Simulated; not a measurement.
```yaml
crystal:
  periodic: [false, false, false]
  atoms:
    - {symbol: N, position_ang: [-0.901327, 0.249675, -0.655805]}
    - {symbol: Si, position_ang: [0.551365, 0.185304, 0.229336]}
    - {symbol: I, position_ang: [0.707328, -1.872041, 1.531592]}
    - {symbol: H, position_ang: [-0.921018, -0.329104, -1.521310]}
    - {symbol: H, position_ang: [-1.776534, 0.376167, -0.161968]}
    - {symbol: H, position_ang: [0.554423, 1.178696, 1.337006]}
    - {symbol: H, position_ang: [1.643180, 0.117058, -0.563256]}
basis:
  gaussian: {orbitals: def2-TZVPP}
hamiltonian: {xc: r2scan, dispersion: d4}
output: {forces: true}
```

Geometry: atoms displaced at random (about 0.06 Å) from a stationary point of PBE0-D4.

Describe the molecule in this file.

Formula H4INSi. SMILES: `N[SiH2]I`. It has no ring. Among its groups: Si–H bond, Si–N bond. Coordination, clear cases only: 1 Si tetrahedral.

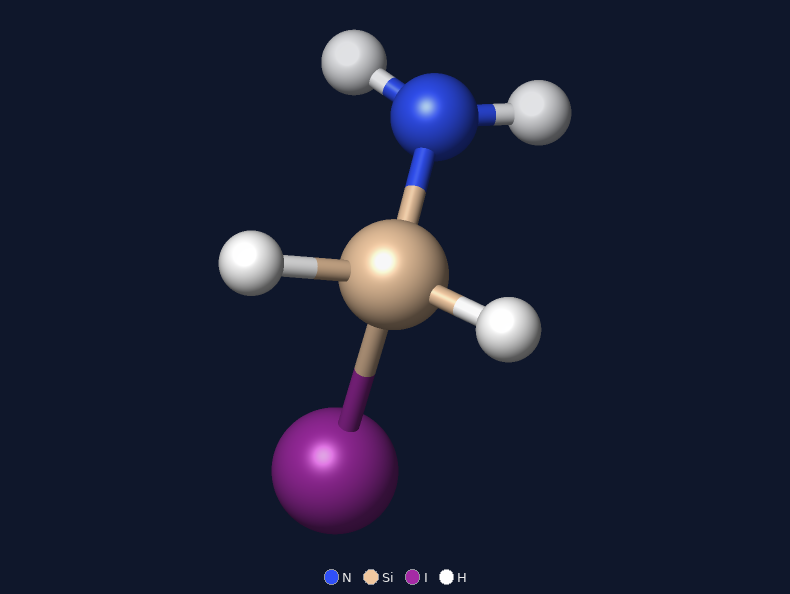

Source: calculation with the program.

Cost: the r2SCAN-D4/def2-TZVPP run behind this (7 atoms in its input) took 11 s (wall time) on 2 threads (processor not recorded). The program was a development build.
